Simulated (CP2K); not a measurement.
# CH7PSi (SMILES C[SiH2]P) at GFN0-xTB

What is the energy change on altering one bond length of CH7PSi at GFN0-xTB? 

The calculation is run with CP2K 2026.2.

## 1. The molecule

CH7PSi: 10 atoms, total charge 0, spin state singlet. As SMILES, `C[SiH2]P`. The shape is that of a GFN2-xTB optimisation. This is one conformer, not always the lowest.

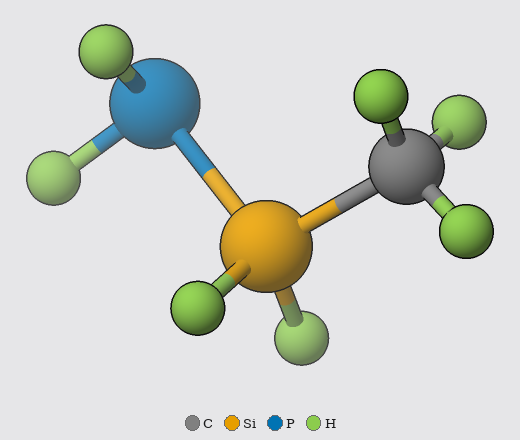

Viewed from a chosen angle; carbon grey, silicon amber, phosphorus blue, hydrogen green.

## 2. A single-point energy at GFN0-xTB

The input, molecule.inp:

```
&GLOBAL
    PROJECT molecule
    RUN_TYPE ENERGY
    PRINT_LEVEL MEDIUM
&END GLOBAL

&FORCE_EVAL
    METHOD QUICKSTEP
    &DFT
        &QS
            METHOD XTB
            EPS_DEFAULT 1.0E-10
            &XTB
                GFN_TYPE 0
                CHECK_ATOMIC_CHARGES F
            &END XTB
        &END QS
        ! no periodic images
        &POISSON
            PERIODIC NONE
            POISSON_SOLVER ANALYTIC
        &END POISSON
        &SCF
            SCF_GUESS ATOMIC
            EPS_SCF 1.0E-07
            MAX_SCF 150
            ADDED_MOS 8
            &DIAGONALIZATION
                ALGORITHM STANDARD
            &END DIAGONALIZATION
            &MIXING
                METHOD DIRECT_P_MIXING
                ALPHA 0.4
            &END MIXING
            &SMEAR ON
                METHOD FERMI_DIRAC
                ELECTRONIC_TEMPERATURE [K] 300
            &END SMEAR
        &END SCF
        &PRINT
            &MOMENTS
                PERIODIC F
                REFERENCE COM
                MAX_MOMENT 1
            &END MOMENTS
            &MO ON
                ENERGIES T
                OCCUPATION_NUMBERS T
                NDIGITS 6
                &EACH
                    QS_SCF 0
                &END EACH
                ADD_LAST NUMERIC
            &END MO
            &HIRSHFELD OFF
            &END HIRSHFELD
        &END PRINT
    &END DFT
    ! structure
    &SUBSYS
        &CELL
            ABC 11.9 11 11.5
            PERIODIC NONE
        &END CELL
        &COORD
            UNIT bohr
            C     -1.9203397     1.2990733    -1.7081612
            Si    -0.2863880    -1.2810642     0.1767839
            P      2.3433360     0.6228726     2.9048492
            H     -3.2766528     0.5049726    -3.0259618
            H     -0.5725870     2.4118008    -2.7867980
            H     -2.9285842     2.5840304    -0.4645514
            H      1.0163325    -3.0324057    -1.5419598
            H     -2.1122225    -2.7175962     1.6909269
            H      3.5550284    -1.5782615     3.6199972
            H      4.1820773     1.1865779     1.1348561
        &END COORD
        &TOPOLOGY
            &CENTER_COORDINATES
            &END CENTER_COORDINATES
        &END TOPOLOGY
    &END SUBSYS
&END FORCE_EVAL
```

Command:

```bash
$ OMP_NUM_THREADS=1 cp2k.psmp -i molecule.inp -o molecule.out
```

The program printed:

```text
CP2K| version string:                                       CP2K version 2026.2
[...]
 GLOBAL| Method name                                                        CP2K
[...]
 GLOBAL| Run type                                                         ENERGY
[...]
                             - Atoms:                                         10
[...]
                             - Spherical basis functions:                     36
[...]
 Number of electrons:                                                         20
[...]
  Fermi energy:                                                -0.27474481142816
[...]
 TB_DIPOLE| Moment [Debye]         -0.28504568       0.30830387       0.25844819
 TB_DIPOLE| Derivative [a.u.]       0.00000000       0.00000000       0.00000000
[...]
 ENERGY| Total FORCE_EVAL ( QS ) energy [hartree]            -10.262790699455181
[...]
```

Run time: 0.28 s. Hardware: 1 thread of Arm Neoverse V1, shared host.

## 3. The distorted shape at the same level

The input, job.inp:

```
&GLOBAL
 PROJECT_NAME job
 RUN_TYPE ENERGY
 PRINT_LEVEL MEDIUM
&END GLOBAL

&FORCE_EVAL
 METHOD QS
 &DFT
  CHARGE 0
  MULTIPLICITY 1
  &QS
   METHOD XTB
   EPS_DEFAULT 1.0E-10
   &XTB
    GFN_TYPE 0
    CHECK_ATOMIC_CHARGES F
   &END XTB
  &END QS
  # isolated system
  &POISSON
   PERIODIC NONE
   POISSON_SOLVER ANALYTIC
  &END POISSON
  # SCF settings
  &SCF
   SCF_GUESS ATOMIC
   EPS_SCF 1.0E-07
   MAX_SCF 150
   ADDED_MOS 8
   &DIAGONALIZATION
    ALGORITHM STANDARD
   &END DIAGONALIZATION
   &MIXING
    METHOD DIRECT_P_MIXING
    ALPHA 0.4
   &END MIXING
   &SMEAR ON
    METHOD FERMI_DIRAC
    ELECTRONIC_TEMPERATURE [K] 300
   &END SMEAR
  &END SCF
  # extra output
  &PRINT
   &MOMENTS
    PERIODIC F
    REFERENCE COM
    MAX_MOMENT 1
   &END MOMENTS
   &MO ON
    ENERGIES T
    OCCUPATION_NUMBERS T
    NDIGITS 6
    &EACH
     QS_SCF 0
    &END EACH
    ADD_LAST NUMERIC
   &END MO
   &HIRSHFELD OFF
   &END HIRSHFELD
  &END PRINT
 &END DFT
 &SUBSYS
  # vacuum box
  &CELL
   ABC [angstrom] 11.9 11 11.5
   PERIODIC NONE
  &END CELL
  &COORD
   UNIT bohr
   C     -2.0551131     1.1878025    -1.6002995
   Si    -0.4211614    -1.3923351     0.2846457
   P      2.2085626     0.5116018     3.0127110
   H     -3.4114262     0.3937018    -2.9181000
   H     -0.5725870     2.4118008    -2.7867980
   H     -3.0633575     2.4727595    -0.3566896
   H      0.8815591    -3.1436766    -1.4340980
   H     -2.2469959    -2.8288671     1.7987887
   H      3.4202550    -1.6895323     3.7278589
   H      4.0473039     1.0753071     1.2427179
  &END COORD
  &TOPOLOGY
   &CENTER_COORDINATES
   &END CENTER_COORDINATES
  &END TOPOLOGY
 &END SUBSYS
&END FORCE_EVAL
```

Command:

```bash
$ OMP_NUM_THREADS=1 cp2k.psmp -i job.inp > job.out 2>&1
```

The program printed:

```text
CP2K| version string:                                       CP2K version 2026.2
[...]
 GLOBAL| Method name                                                        CP2K
[...]
 GLOBAL| Run type                                                         ENERGY
[...]
                             - Atoms:                                         10
[...]
                             - Spherical basis functions:                     36
[...]
 Number of electrons:                                                         20
[...]
  Fermi energy:                                                -0.27486177501609
[...]
 TB_DIPOLE| Moment [Debye]         -0.37612644       0.26819916       0.29880905
 TB_DIPOLE| Derivative [a.u.]       0.00000000       0.00000000       0.00000000
[...]
 ENERGY| Total FORCE_EVAL ( QS ) energy [hartree]            -10.257729793722429
[...]
```

Wall time 0.28 s (1 thread of Arm Neoverse V1, shared host).

## 4. Results

At GFN0-xTB:

| quantity | value |
| --- | --- |
| first shape: total energy | -10.26279 Eh |
| first shape: dipole moment (from atomic charges alone) | 0.49 D |
| first shape: HOMO energy | -10.78 eV |
| first shape: LUMO energy | -6.58 eV |
| first shape: HOMO–LUMO gap | 4.20 eV |
| first shape: dispersion energy | -7.18 kJ/mol |
| distorted shape: total energy | -10.25773 Eh |
| distorted shape: dipole moment (from atomic charges alone) | 0.55 D |
| distorted shape: HOMO energy | -10.78 eV |
| distorted shape: LUMO energy | -6.58 eV |
| distorted shape: HOMO–LUMO gap | 4.19 eV |
| distorted shape: dispersion energy | -7.19 kJ/mol |
| energy change with the C1–H5 bond stretched from 1.087 to 1.195 Å | 0.138 eV |

In words: With the C1–H5 bond stretched from 1.087 to 1.195 Å the energy rises by 0.14 eV (13.3 kJ/mol). The first shape isn't relaxed at this level, so the change isn't measured from a minimum. The dipole (first shape) comes from point charges on the atoms alone, without atomic dipoles, so it is partial. The dipole (distorted shape) comes from point charges on the atoms alone, without atomic dipoles, so it is partial.
